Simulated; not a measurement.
# Run report: CH₄OZn, molecular dynamics (part 1 of 2)

System: CH₄OZn.
Method: RKS B3LYP/def2-SVP.

It belongs to a series of runs on one base structure; here: dynamics from the last frame of an earlier run. Figures and captions count atoms from 1; the log counts them from 0 in places.

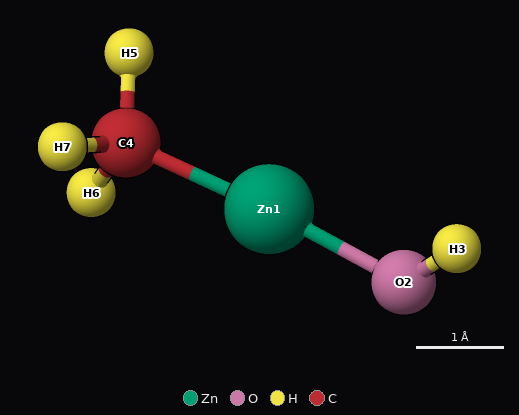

Fig. 1: The starting structure (ball-and-stick view, seen at a tilt; atoms are numbered from 1 in the order of the input). Sticks mark near contacts. Bond lengths as drawn: C–H 1.08 to 1.13 Å, C–Zn 1.91 Å, H–O 1.00 Å and O–Zn 1.85 Å.

Input:
```yaml
crystal:
  periodic: [false, false, false]
  atoms:
    - { symbol: Zn, position_ang: [0.060521, -0.086388, -0.033457] }
    - { symbol: O, position_ang: [-0.144103, 0.091117, 1.791571] }
    - { symbol: H, position_ang: [0.392121, -0.448344, 2.438438] }
    - { symbol: C, position_ang: [0.227987, -0.156707, -1.937597] }
    - { symbol: H, position_ang: [0.195654, -1.144213, -2.376938] }
    - { symbol: H, position_ang: [-0.602796, 0.448348, -2.413452] }
    - { symbol: H, position_ang: [1.218803, 0.26437, -2.241503] }
basis:
  gaussian: { orbitals: def2-SVP }
hamiltonian:
  xc: b3lyp
md:
  timestep: 0.25
  n_steps: 166
  ensemble: nve
  temperature: 300.0
  initial_velocities: maxwell_boltzmann
  seed: 141204
```

Machine: 2 threads of Arm Neoverse N1, 24 GiB of memory available, shared host.

Run as:
```bash
dft run input.yaml --threads 2 --pin off --max-ram 3072MiB --backend cpu --events-out ev --progress --plain --runs-dir out
```

What the program printed:
```
Engine: dft, aarch64-unknown-linux-gnu
Functional definition: B3LYP
  parameter a0 = 0.2
  parameter ax = 0.72
  parameter ac = 0.81
  exchange = (1 - a0 - ax)*slater_x + ax*b88_x + a0*exact_x
  correlation = (1 - ac)*vwn_rpa_c + ac*lyp_c
836 factors; integrals over basis functions are off by at most 3.4e-4 eV
mean field evaluation 1: about -51548.9743 eV, gradient 7.9e1 eV
mean field evaluation 2: about -51507.3246 eV, gradient 1.6e2 eV
mean field evaluation 4: about -51560.8877 eV, gradient 1.2e1 eV
mean field evaluation 8: about -51561.2249 eV, gradient 2.4e-1 eV
mean field evaluation 16: about -51561.2251 eV, gradient 7.1e-5 eV
mean field -51561.22513657 eV, -1894.8400743152 hartree, gradient 7.1e-5 eV, S^2 0.000000; 0 other end points of the search recorded, 0 dependent functions left out
the calculation of the forces begins
reference -51561.22536760 eV, -1894.8400828056 hartree; 24, 24 occupied and 55, 55 virtual orbitals, 836 factors
md step     0: t =     0.00 fs  T =   300.0 K  F+E_penalty+E_count = -51561.22513657 eV  E_kin = 0.193890 eV  conserved = -51561.03124657 eV  (26 SCF iters)
these checks for a lower state are left out or cut short: starts, cluster_reference, orbital_swaps, neighbouring_geometries, increment
836 factors; integrals over basis functions are off by at most 3.5e-4 eV
mean field -51561.23979212 eV, -1894.8406128967 hartree, gradient 2.0e-5 eV, S^2 0.000000; 0 other end points of the search recorded, 0 dependent functions left out
the calculation of the forces begins
reference -51561.24002280 eV, -1894.8406213741 hartree; 24, 24 occupied and 55, 55 virtual orbitals, 836 factors
md step     1: t =     0.25 fs  T =   322.6 K  F+E_penalty+E_count = -51561.23979212 eV  E_kin = 0.208466 eV  conserved = -51561.03132604 eV  (24 SCF iters)
[... from here on the SCF iterations and repeated set-up lines of each step are left out, up to the last step ...]
md step     2: t =     0.50 fs  T =   342.3 K  F+E_penalty+E_count = -51561.25260953 eV  E_kin = 0.221211 eV  conserved = -51561.03139900 eV  (23 SCF iters)
md step     3: t =     0.75 fs  T =   357.4 K  F+E_penalty+E_count = -51561.26244612 eV  E_kin = 0.230989 eV  conserved = -51561.03145679 eV  (31 SCF iters)
md step     4: t =     1.00 fs  T =   366.6 K  F+E_penalty+E_count = -51561.26841109 eV  E_kin = 0.236921 eV  conserved = -51561.03149055 eV  (31 SCF iters)
md step     5: t =     1.25 fs  T =   369.0 K  F+E_penalty+E_count = -51561.27000418 eV  E_kin = 0.238512 eV  conserved = -51561.03149243 eV  (31 SCF iters)
md step     6: t =     1.50 fs  T =   364.8 K  F+E_penalty+E_count = -51561.26723432 eV  E_kin = 0.235777 eV  conserved = -51561.03145758 eV  (31 SCF iters)
md step     7: t =     1.75 fs  T =   354.8 K  F+E_penalty+E_count = -51561.26068888 eV  E_kin = 0.229303 eV  conserved = -51561.03138630 eV  (32 SCF iters)
md step     8: t =     2.00 fs  T =   340.8 K  F+E_penalty+E_count = -51561.25152120 eV  E_kin = 0.220235 eV  conserved = -51561.03128578 eV  (25 SCF iters)
md step     9: t =     2.25 fs  T =   325.2 K  F+E_penalty+E_count = -51561.24133183 eV  E_kin = 0.210161 eV  conserved = -51561.03117047 eV  (24 SCF iters)
md step    10: t =     2.50 fs  T =   310.8 K  F+E_penalty+E_count = -51561.23194026 eV  E_kin = 0.200880 eV  conserved = -51561.03106017 eV  (25 SCF iters)
md step    11: t =     2.75 fs  T =   300.3 K  F+E_penalty+E_count = -51561.22507706 eV  E_kin = 0.194101 eV  conserved = -51561.03097608 eV  (24 SCF iters)
md step    12: t =     3.00 fs  T =   295.7 K  F+E_penalty+E_count = -51561.22205913 eV  E_kin = 0.191124 eV  conserved = -51561.03093513 eV  (26 SCF iters)
md step    13: t =     3.25 fs  T =   298.0 K  F+E_penalty+E_count = -51561.22353077 eV  E_kin = 0.192586 eV  conserved = -51561.03094525 eV  (24 SCF iters)
md step    14: t =     3.50 fs  T =   306.9 K  F+E_penalty+E_count = -51561.22934281 eV  E_kin = 0.198340 eV  conserved = -51561.03100297 eV  (26 SCF iters)
md step    15: t =     3.75 fs  T =   321.1 K  F+E_penalty+E_count = -51561.23860458 eV  E_kin = 0.207510 eV  conserved = -51561.03109469 eV  (24 SCF iters)
md step    16: t =     4.00 fs  T =   338.4 K  F+E_penalty+E_count = -51561.24989012 eV  E_kin = 0.218689 eV  conserved = -51561.03120095 eV  (24 SCF iters)
md step    17: t =     4.25 fs  T =   356.2 K  F+E_penalty+E_count = -51561.26153584 eV  E_kin = 0.230234 eV  conserved = -51561.03130181 eV  (24 SCF iters)
md step    18: t =     4.50 fs  T =   372.2 K  F+E_penalty+E_count = -51561.27194780 eV  E_kin = 0.240566 eV  conserved = -51561.03138156 eV  (25 SCF iters)
md step    19: t =     4.75 fs  T =   384.4 K  F+E_penalty+E_count = -51561.27984871 eV  E_kin = 0.248418 eV  conserved = -51561.03143111 eV  (28 SCF iters)
md step    20: t =     5.00 fs  T =   391.4 K  F+E_penalty+E_count = -51561.28442508 eV  E_kin = 0.252977 eV  conserved = -51561.03144824 eV  (32 SCF iters)
md step    21: t =     5.25 fs  T =   392.9 K  F+E_penalty+E_count = -51561.28537001 eV  E_kin = 0.253934 eV  conserved = -51561.03143607 eV  (31 SCF iters)
md step    22: t =     5.50 fs  T =   389.0 K  F+E_penalty+E_count = -51561.28284154 eV  E_kin = 0.251441 eV  conserved = -51561.03140099 eV  (31 SCF iters)
md step    23: t =     5.75 fs  T =   380.7 K  F+E_penalty+E_count = -51561.27736840 eV  E_kin = 0.246018 eV  conserved = -51561.03135060 eV  (24 SCF iters)
md step    24: t =     6.00 fs  T =   368.9 K  F+E_penalty+E_count = -51561.26973345 eV  E_kin = 0.238441 eV  conserved = -51561.03129238 eV  (24 SCF iters)
md step    25: t =     6.25 fs  T =   355.3 K  F+E_penalty+E_count = -51561.26085709 eV  E_kin = 0.229625 eV  conserved = -51561.03123237 eV  (25 SCF iters)
md step    26: t =     6.50 fs  T =   341.2 K  F+E_penalty+E_count = -51561.25169602 eV  E_kin = 0.220520 eV  conserved = -51561.03117591 eV  (24 SCF iters)
md step    27: t =     6.75 fs  T =   328.1 K  F+E_penalty+E_count = -51561.24315901 eV  E_kin = 0.212032 eV  conserved = -51561.03112671 eV  (25 SCF iters)
md step    28: t =     7.00 fs  T =   317.1 K  F+E_penalty+E_count = -51561.23604341 eV  E_kin = 0.204956 eV  conserved = -51561.03108744 eV  (25 SCF iters)
md step    29: t =     7.25 fs  T =   309.3 K  F+E_penalty+E_count = -51561.23098800 eV  E_kin = 0.199928 eV  conserved = -51561.03106015 eV  (24 SCF iters)
md step    30: t =     7.50 fs  T =   305.4 K  F+E_penalty+E_count = -51561.22843881 eV  E_kin = 0.197393 eV  conserved = -51561.03104598 eV  (24 SCF iters)
md step    31: t =     7.75 fs  T =   305.7 K  F+E_penalty+E_count = -51561.22862687 eV  E_kin = 0.197581 eV  conserved = -51561.03104595 eV  (23 SCF iters)
md step    32: t =     8.00 fs  T =   310.2 K  F+E_penalty+E_count = -51561.23155386 eV  E_kin = 0.200493 eV  conserved = -51561.03106039 eV  (24 SCF iters)
md step    33: t =     8.25 fs  T =   318.6 K  F+E_penalty+E_count = -51561.23698708 eV  E_kin = 0.205898 eV  conserved = -51561.03108908 eV  (25 SCF iters)
md step    34: t =     8.50 fs  T =   330.1 K  F+E_penalty+E_count = -51561.24446440 eV  E_kin = 0.213333 eV  conserved = -51561.03113109 eV  (23 SCF iters)
md step    35: t =     8.75 fs  T =   343.7 K  F+E_penalty+E_count = -51561.25331237 eV  E_kin = 0.222128 eV  conserved = -51561.03118436 eV  (25 SCF iters)
md step    36: t =     9.00 fs  T =   358.1 K  F+E_penalty+E_count = -51561.26268281 eV  E_kin = 0.231437 eV  conserved = -51561.03124543 eV  (25 SCF iters)
md step    37: t =     9.25 fs  T =   371.8 K  F+E_penalty+E_count = -51561.27161275 eV  E_kin = 0.240304 eV  conserved = -51561.03130868 eV  (24 SCF iters)
md step    38: t =     9.50 fs  T =   383.3 K  F+E_penalty+E_count = -51561.27911358 eV  E_kin = 0.247747 eV  conserved = -51561.03136695 eV  (24 SCF iters)
md step    39: t =     9.75 fs  T =   391.3 K  F+E_penalty+E_count = -51561.28428660 eV  E_kin = 0.252875 eV  conserved = -51561.03141158 eV  (31 SCF iters)
md step    40: t =    10.00 fs  T =   394.6 K  F+E_penalty+E_count = -51561.28645760 eV  E_kin = 0.255024 eV  conserved = -51561.03143380 eV  (31 SCF iters)
md step    41: t =    10.25 fs  T =   392.8 K  F+E_penalty+E_count = -51561.28531057 eV  E_kin = 0.253884 eV  conserved = -51561.03142666 eV  (27 SCF iters)
md step    42: t =    10.50 fs  T =   386.2 K  F+E_penalty+E_count = -51561.28099033 eV  E_kin = 0.249603 eV  conserved = -51561.03138739 eV  (31 SCF iters)
md step    43: t =    10.75 fs  T =   375.7 K  F+E_penalty+E_count = -51561.27413894 eV  E_kin = 0.242820 eV  conserved = -51561.03131939 eV  (31 SCF iters)
md step    44: t =    11.00 fs  T =   363.0 K  F+E_penalty+E_count = -51561.26583628 eV  E_kin = 0.234603 eV  conserved = -51561.03123319 eV  (23 SCF iters)
md step    45: t =    11.25 fs  T =   350.1 K  F+E_penalty+E_count = -51561.25743305 eV  E_kin = 0.226288 eV  conserved = -51561.03114518 eV  (23 SCF iters)
md step    46: t =    11.50 fs  T =   339.2 K  F+E_penalty+E_count = -51561.25029670 eV  E_kin = 0.219223 eV  conserved = -51561.03107418 eV  (23 SCF iters)
md step    47: t =    11.75 fs  T =   331.9 K  F+E_penalty+E_count = -51561.24552342 eV  E_kin = 0.214487 eV  conserved = -51561.03103636 eV  (23 SCF iters)
md step    48: t =    12.00 fs  T =   329.0 K  F+E_penalty+E_count = -51561.24369191 eV  E_kin = 0.212651 eV  conserved = -51561.03104048 eV  (23 SCF iters)
md step    49: t =    12.25 fs  T =   330.6 K  F+E_penalty+E_count = -51561.24473043 eV  E_kin = 0.213645 eV  conserved = -51561.03108514 eV  (23 SCF iters)
md step    50: t =    12.50 fs  T =   335.4 K  F+E_penalty+E_count = -51561.24793792 eV  E_kin = 0.216779 eV  conserved = -51561.03115928 eV  (24 SCF iters)
md step    51: t =    12.75 fs  T =   341.8 K  F+E_penalty+E_count = -51561.25215136 eV  E_kin = 0.220906 eV  conserved = -51561.03124574 eV  (23 SCF iters)
md step    52: t =    13.00 fs  T =   347.6 K  F+E_penalty+E_count = -51561.25600754 eV  E_kin = 0.224681 eV  conserved = -51561.03132621 eV  (24 SCF iters)
md step    53: t =    13.25 fs  T =   351.0 K  F+E_penalty+E_count = -51561.25822471 eV  E_kin = 0.226839 eV  conserved = -51561.03138578 eV  (25 SCF iters)
md step    54: t =    13.50 fs  T =   350.3 K  F+E_penalty+E_count = -51561.25783526 eV  E_kin = 0.226420 eV  conserved = -51561.03141570 eV  (24 SCF iters)
md step    55: t =    13.75 fs  T =   344.9 K  F+E_penalty+E_count = -51561.25432629 eV  E_kin = 0.222912 eV  conserved = -51561.03141396 eV  (25 SCF iters)
md step    56: t =    14.00 fs  T =   334.7 K  F+E_penalty+E_count = -51561.24767733 eV  E_kin = 0.216293 eV  conserved = -51561.03138422 eV  (23 SCF iters)
md step    57: t =    14.25 fs  T =   320.2 K  F+E_penalty+E_count = -51561.23831039 eV  E_kin = 0.206977 eV  conserved = -51561.03133374 eV  (24 SCF iters)
md step    58: t =    14.50 fs  T =   302.8 K  F+E_penalty+E_count = -51561.22698138 eV  E_kin = 0.195710 eV  conserved = -51561.03127140 eV  (24 SCF iters)
md step    59: t =    14.75 fs  T =   283.8 K  F+E_penalty+E_count = -51561.21464447 eV  E_kin = 0.183439 eV  conserved = -51561.03120595 eV  (24 SCF iters)
md step    60: t =    15.00 fs  T =   264.8 K  F+E_penalty+E_count = -51561.20231508 eV  E_kin = 0.171170 eV  conserved = -51561.03114485 eV  (24 SCF iters)
md step    61: t =    15.25 fs  T =   247.3 K  F+E_penalty+E_count = -51561.19094996 eV  E_kin = 0.159856 eV  conserved = -51561.03109411 eV  (25 SCF iters)
md step    62: t =    15.50 fs  T =   232.5 K  F+E_penalty+E_count = -51561.18135256 eV  E_kin = 0.150295 eV  conserved = -51561.03105750 eV  (26 SCF iters)
md step    63: t =    15.75 fs  T =   221.4 K  F+E_penalty+E_count = -51561.17410890 eV  E_kin = 0.143072 eV  conserved = -51561.03103711 eV  (28 SCF iters)
md step    64: t =    16.00 fs  T =   214.3 K  F+E_penalty+E_count = -51561.16955146 eV  E_kin = 0.138518 eV  conserved = -51561.03103344 eV  (25 SCF iters)
md step    65: t =    16.25 fs  T =   211.5 K  F+E_penalty+E_count = -51561.16774846 eV  E_kin = 0.136703 eV  conserved = -51561.03104581 eV  (24 SCF iters)
md step    66: t =    16.50 fs  T =   212.7 K  F+E_penalty+E_count = -51561.16851346 eV  E_kin = 0.137441 eV  conserved = -51561.03107248 eV  (24 SCF iters)
md step    67: t =    16.75 fs  T =   217.1 K  F+E_penalty+E_count = -51561.17143128 eV  E_kin = 0.140320 eV  conserved = -51561.03111113 eV  (24 SCF iters)
md step    68: t =    17.00 fs  T =   223.9 K  F+E_penalty+E_count = -51561.17589536 eV  E_kin = 0.144736 eV  conserved = -51561.03115897 eV  (25 SCF iters)
md step    69: t =    17.25 fs  T =   232.0 K  F+E_penalty+E_count = -51561.18115422 eV  E_kin = 0.149941 eV  conserved = -51561.03121273 eV  (25 SCF iters)
md step    70: t =    17.50 fs  T =   240.0 K  F+E_penalty+E_count = -51561.18636577 eV  E_kin = 0.155097 eV  conserved = -51561.03126867 eV  (25 SCF iters)
md step    71: t =    17.75 fs  T =   246.5 K  F+E_penalty+E_count = -51561.19066016 eV  E_kin = 0.159338 eV  conserved = -51561.03132249 eV  (26 SCF iters)
md step    72: t =    18.00 fs  T =   250.4 K  F+E_penalty+E_count = -51561.19321195 eV  E_kin = 0.161843 eV  conserved = -51561.03136888 eV  (25 SCF iters)
md step    73: t =    18.25 fs  T =   250.5 K  F+E_penalty+E_count = -51561.19332425 eV  E_kin = 0.161922 eV  conserved = -51561.03140207 eV  (25 SCF iters)
md step    74: t =    18.50 fs  T =   246.2 K  F+E_penalty+E_count = -51561.19052167 eV  E_kin = 0.159106 eV  conserved = -51561.03141585 eV  (25 SCF iters)
md step    75: t =    18.75 fs  T =   237.1 K  F+E_penalty+E_count = -51561.18464662 eV  E_kin = 0.153242 eV  conserved = -51561.03140451 eV  (24 SCF iters)
md step    76: t =    19.00 fs  T =   223.7 K  F+E_penalty+E_count = -51561.17594475 eV  E_kin = 0.144581 eV  conserved = -51561.03136424 eV  (24 SCF iters)
md step    77: t =    19.25 fs  T =   207.1 K  F+E_penalty+E_count = -51561.16511759 eV  E_kin = 0.133823 eV  conserved = -51561.03129489 eV  (24 SCF iters)
md step    78: t =    19.50 fs  T =   188.9 K  F+E_penalty+E_count = -51561.15331605 eV  E_kin = 0.122114 eV  conserved = -51561.03120185 eV  (24 SCF iters)
md step    79: t =    19.75 fs  T =   171.7 K  F+E_penalty+E_count = -51561.14204951 eV  E_kin = 0.110953 eV  conserved = -51561.03109653 eV  (23 SCF iters)
md step    80: t =    20.00 fs  T =   157.8 K  F+E_penalty+E_count = -51561.13300105 eV  E_kin = 0.102005 eV  conserved = -51561.03099582 eV  (23 SCF iters)
md step    81: t =    20.25 fs  T =   149.8 K  F+E_penalty+E_count = -51561.12776264 eV  E_kin = 0.096844 eV  conserved = -51561.03091905 eV  (24 SCF iters)
md step    82: t =    20.50 fs  T =   149.5 K  F+E_penalty+E_count = -51561.12753620 eV  E_kin = 0.096653 eV  conserved = -51561.03088342 eV  (24 SCF iters)
md step    83: t =    20.75 fs  T =   157.8 K  F+E_penalty+E_count = -51561.13287053 eV  E_kin = 0.101972 eV  conserved = -51561.03089900 eV  (24 SCF iters)
md step    84: t =    21.00 fs  T =   174.1 K  F+E_penalty+E_count = -51561.14350823 eV  E_kin = 0.112543 eV  conserved = -51561.03096553 eV  (23 SCF iters)
md step    85: t =    21.25 fs  T =   197.0 K  F+E_penalty+E_count = -51561.15839211 eV  E_kin = 0.127320 eV  conserved = -51561.03107180 eV  (25 SCF iters)
md step    86: t =    21.50 fs  T =   223.8 K  F+E_penalty+E_count = -51561.17583756 eV  E_kin = 0.144639 eV  conserved = -51561.03119874 eV  (24 SCF iters)
md step    87: t =    21.75 fs  T =   251.4 K  F+E_penalty+E_count = -51561.19382620 eV  E_kin = 0.162502 eV  conserved = -51561.03132421 eV  (27 SCF iters)
md step    88: t =    22.00 fs  T =   276.8 K  F+E_penalty+E_count = -51561.21034680 eV  E_kin = 0.178918 eV  conserved = -51561.03142860 eV  (25 SCF iters)
md step    89: t =    22.25 fs  T =   297.4 K  F+E_penalty+E_count = -51561.22370246 eV  E_kin = 0.192204 eV  conserved = -51561.03149838 eV  (25 SCF iters)
md step    90: t =    22.50 fs  T =   311.3 K  F+E_penalty+E_count = -51561.23272701 eV  E_kin = 0.201199 eV  conserved = -51561.03152763 eV  (24 SCF iters)
md step    91: t =    22.75 fs  T =   317.8 K  F+E_penalty+E_count = -51561.23688539 eV  E_kin = 0.205368 eV  conserved = -51561.03151746 eV  (31 SCF iters)
md step    92: t =    23.00 fs  T =   316.9 K  F+E_penalty+E_count = -51561.23626520 eV  E_kin = 0.204791 eV  conserved = -51561.03147411 eV  (25 SCF iters)
md step    93: t =    23.25 fs  T =   309.6 K  F+E_penalty+E_count = -51561.23148643 eV  E_kin = 0.200080 eV  conserved = -51561.03140666 eV  (25 SCF iters)
md step    94: t =    23.50 fs  T =   297.4 K  F+E_penalty+E_count = -51561.22356377 eV  E_kin = 0.192239 eV  conserved = -51561.03132505 eV  (24 SCF iters)
md step    95: t =    23.75 fs  T =   282.4 K  F+E_penalty+E_count = -51561.21375211 eV  E_kin = 0.182514 eV  conserved = -51561.03123853 eV  (24 SCF iters)
md step    96: t =    24.00 fs  T =   266.5 K  F+E_penalty+E_count = -51561.20339852 eV  E_kin = 0.172243 eV  conserved = -51561.03115533 eV  (24 SCF iters)
md step    97: t =    24.25 fs  T =   251.8 K  F+E_penalty+E_count = -51561.19381222 eV  E_kin = 0.162730 eV  conserved = -51561.03108173 eV  (23 SCF iters)
md step    98: t =    24.50 fs  T =   240.0 K  F+E_penalty+E_count = -51561.18615990 eV  E_kin = 0.155137 eV  conserved = -51561.03102248 eV  (24 SCF iters)
md step    99: t =    24.75 fs  T =   232.7 K  F+E_penalty+E_count = -51561.18138542 eV  E_kin = 0.150404 eV  conserved = -51561.03098100 eV  (23 SCF iters)
md step   100: t =    25.00 fs  T =   230.8 K  F+E_penalty+E_count = -51561.18015200 eV  E_kin = 0.149192 eV  conserved = -51561.03095950 eV  (25 SCF iters)
md step   101: t =    25.25 fs  T =   234.9 K  F+E_penalty+E_count = -51561.18280416 eV  E_kin = 0.151845 eV  conserved = -51561.03095919 eV  (25 SCF iters)
md step   102: t =    25.50 fs  T =   245.0 K  F+E_penalty+E_count = -51561.18934727 eV  E_kin = 0.158367 eV  conserved = -51561.03098028 eV  (25 SCF iters)
md step   103: t =    25.75 fs  T =   260.6 K  F+E_penalty+E_count = -51561.19944417 eV  E_kin = 0.168422 eV  conserved = -51561.03102205 eV  (25 SCF iters)
md step   104: t =    26.00 fs  T =   280.6 K  F+E_penalty+E_count = -51561.21242922 eV  E_kin = 0.181347 eV  conserved = -51561.03108238 eV  (24 SCF iters)
md step   105: t =    26.25 fs  T =   303.6 K  F+E_penalty+E_count = -51561.22734321 eV  E_kin = 0.196185 eV  conserved = -51561.03115792 eV  (25 SCF iters)
md step   106: t =    26.50 fs  T =   327.6 K  F+E_penalty+E_count = -51561.24299091 eV  E_kin = 0.211747 eV  conserved = -51561.03124362 eV  (25 SCF iters)
md step   107: t =    26.75 fs  T =   350.8 K  F+E_penalty+E_count = -51561.25802556 eV  E_kin = 0.226693 eV  conserved = -51561.03133273 eV  (25 SCF iters)
md step   108: t =    27.00 fs  T =   370.8 K  F+E_penalty+E_count = -51561.27106058 eV  E_kin = 0.239644 eV  conserved = -51561.03141644 eV  (24 SCF iters)
md step   109: t =    27.25 fs  T =   385.8 K  F+E_penalty+E_count = -51561.28080837 eV  E_kin = 0.249323 eV  conserved = -51561.03148492 eV  (27 SCF iters)
md step   110: t =    27.50 fs  T =   394.1 K  F+E_penalty+E_count = -51561.28623622 eV  E_kin = 0.254708 eV  conserved = -51561.03152799 eV  (31 SCF iters)
md step   111: t =    27.75 fs  T =   394.8 K  F+E_penalty+E_count = -51561.28672420 eV  E_kin = 0.255187 eV  conserved = -51561.03153675 eV  (31 SCF iters)
md step   112: t =    28.00 fs  T =   387.9 K  F+E_penalty+E_count = -51561.28219942 eV  E_kin = 0.250694 eV  conserved = -51561.03150578 eV  (31 SCF iters)
md step   113: t =    28.25 fs  T =   374.1 K  F+E_penalty+E_count = -51561.27321341 eV  E_kin = 0.241778 eV  conserved = -51561.03143539 eV  (31 SCF iters)
md step   114: t =    28.50 fs  T =   355.2 K  F+E_penalty+E_count = -51561.26092933 eV  E_kin = 0.229596 eV  conserved = -51561.03133322 eV  (24 SCF iters)
md step   115: t =    28.75 fs  T =   333.9 K  F+E_penalty+E_count = -51561.24699596 eV  E_kin = 0.215782 eV  conserved = -51561.03121433 eV  (25 SCF iters)
md step   116: t =    29.00 fs  T =   312.9 K  F+E_penalty+E_count = -51561.23331004 eV  E_kin = 0.202211 eV  conserved = -51561.03109893 eV  (25 SCF iters)
md step   117: t =    29.25 fs  T =   295.1 K  F+E_penalty+E_count = -51561.22170240 eV  E_kin = 0.190694 eV  conserved = -51561.03100801 eV  (25 SCF iters)
md step   118: t =    29.50 fs  T =   282.6 K  F+E_penalty+E_count = -51561.21361500 eV  E_kin = 0.182657 eV  conserved = -51561.03095795 eV  (23 SCF iters)
md step   119: t =    29.75 fs  T =   276.8 K  F+E_penalty+E_count = -51561.20985016 eV  E_kin = 0.178894 eV  conserved = -51561.03095612 eV  (23 SCF iters)
md step   120: t =    30.00 fs  T =   277.7 K  F+E_penalty+E_count = -51561.21045808 eV  E_kin = 0.179460 eV  conserved = -51561.03099852 eV  (23 SCF iters)
```

Timing: the B3LYP/def2-SVP dynamics run behind this (7 atoms in its input) took 8.1 min (wall time) on 2 threads of Arm Neoverse N1. The machine was shared, so the time is rough. The program was a development build.
